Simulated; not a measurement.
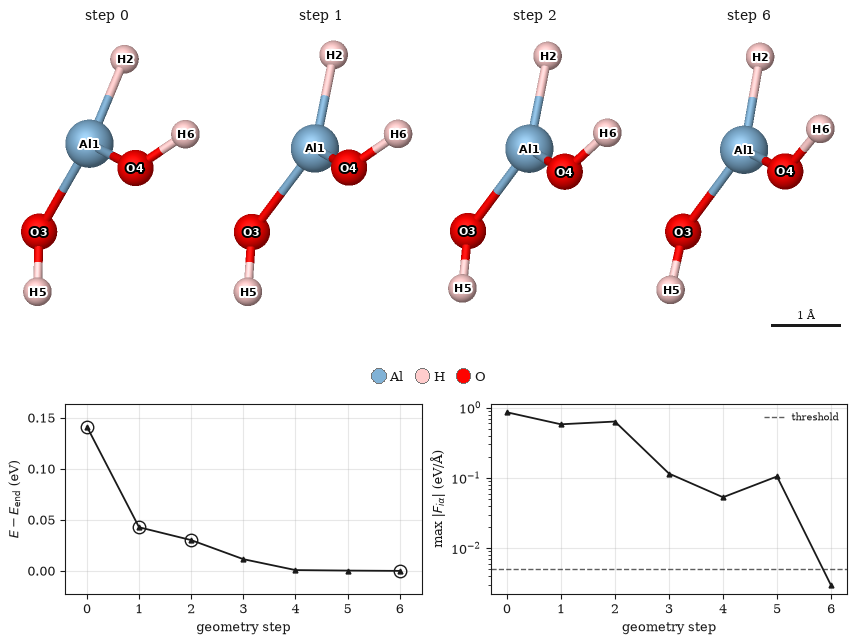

Frames of a relaxation of AlH3O2, marked on the history of the run. The picture is a ball-and-stick view, seen from a free direction.

It is one of the separated reactants of a reaction.

These are results of RKS PBE0-D4/def2-TZVP, not measurements.

Input file:
```yaml
crystal:
  periodic: [false, false, false]
  atoms:
    - {symbol: Al, position_ang: [-0.430659, -0.246161, -0.619056]}
    - {symbol: H, position_ang: [0.178173, -1.657831, -1.001406]}
    - {symbol: O, position_ang: [0.020630, 1.100973, -1.573044]}
    - {symbol: O, position_ang: [-1.904317, -0.133017, 0.247841]}
    - {symbol: H, position_ang: [-0.533834, 1.877950, -1.621938]}
    - {symbol: H, position_ang: [-2.421214, -0.904312, 0.470841]}
basis:
  gaussian: {orbitals: def2-TZVP}
hamiltonian: {xc: pbe0, dispersion: d4}
relax: {f_tol: 0.005, max_steps: 200}
```

Command:
```bash
dft run in.yaml --threads 4 --pin off --events-out ev --progress --plain --max-ram 9574MiB
```

**Describe the path.**

The atom that moves furthest after the best rigid fit is Al1 (0.22 Å). Largest moves by element: Al 0.22 Å, H 0.16 Å, O 0.14 Å. Near-neighbour distances that change, for instance: Al1–O3 1.711 → 1.688 Å, Al1–H2 1.584 → 1.571 Å. Bond angles that change, for instance: Al1–O3–H5 121.0° → 123.4°, H2–Al1–O4 120.8° → 123.0°. The energy falls by 0.141 eV in 6 geometry steps. Largest force component: 0.86 eV/Å at the start, 0.003 eV/Å at the end. From step 0 to 1: Al1 moves most (0.20 Å), energy −0.099 eV. From step 1 to 2: O4 moves most (0.09 Å), energy −0.013 eV. From step 2 to 6: H5 moves most (0.11 Å), energy −0.030 eV.

```tsv
step	E − E(0), eV	largest force component, eV/Å
0	0.0000	0.8609
1	-0.0985	0.5805
2	-0.1111	0.6352
3	-0.1298	0.1156
4	-0.1405	0.0531
5	-0.1410	0.1050
6	-0.1413	0.0030
```

The PBE0-D4/def2-TZVP relaxation behind this (6 atoms in its input) took 4.9 s on 4 threads of Arm Neoverse V2. The host was shared, so the time is rough. The program was a development build.
